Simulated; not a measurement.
```xyz
15

C    -3.4357   -0.6350   -2.5972
C    -2.1528   -1.0276   -2.4601
F    -1.3481    1.6209   -3.0874
Si   -0.7222    0.1601   -2.6410
Si    0.4330    0.3542   -0.5993
Si    1.0918   -1.8070    0.0650
H    -3.6915    0.4102   -2.8416
H    -4.2804   -1.3350   -2.4764
H    -1.9372   -2.0847   -2.2126
H     0.2247   -0.2857   -3.7243
H    -0.4827    0.9376    0.4460
H     1.6463    1.2388   -0.7316
H     1.8398   -1.7821    1.3708
H    -0.1296   -2.6748    0.2211
H     1.9757   -2.4212   -0.9885
```

Geometry: PBE-D3(BJ)/def2-SVP.

Computed with isolated molecule in a Gaussian basis; Kohn-Sham density functional theory, functional PBE0.

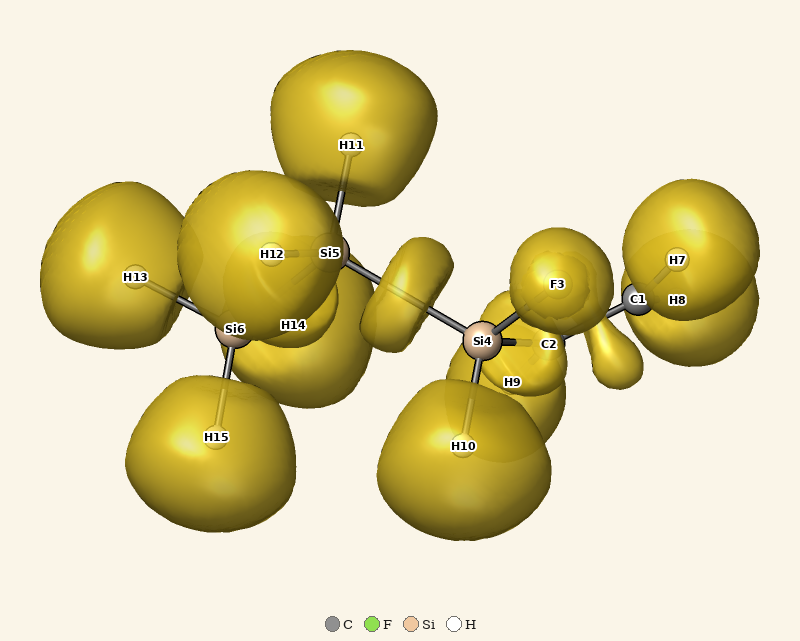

C$_{2}$H$_{9}$FSi$_{3}$. Isosurface of the ELF at 0.8 (yellow), seen from one side. Only the valence region is drawn (cores and ρ < 0.01 e/Å³ removed).

**Identify the bonds, lone pairs and shells in this picture.**

At this value the surface marks out one region between bonded C–C atoms (shared pairs), one region between bonded C–Si atoms (shared pairs), two regions between bonded Si–Si atoms (shared pairs), nine regions around hydrogen nuclei and one region wrapped around F (its lone pairs, merged into a ring or cap).

Values along some short contacts:
C–C (1.35 Å): the ELF peaks at about 0.95 between the atoms (a covalent bond). Si–F (1.65 Å): the ELF peaks at about 0.85 in the valence shell of F, 0.6 Å from its nucleus, and is about 0.45 at the midpoint.

Timing: the run behind this (15 atoms in its input) took 19 s of wall time on 2 threads of Intel Xeon at 2.5 GHz (Skylake/Cascade Lake). Command: `dft run input.yaml --threads 2 --pin off --max-ram 5220MiB --events-out events.jsonl --progress --plain --runs-dir runs`. The host was shared, and the program was a development build.
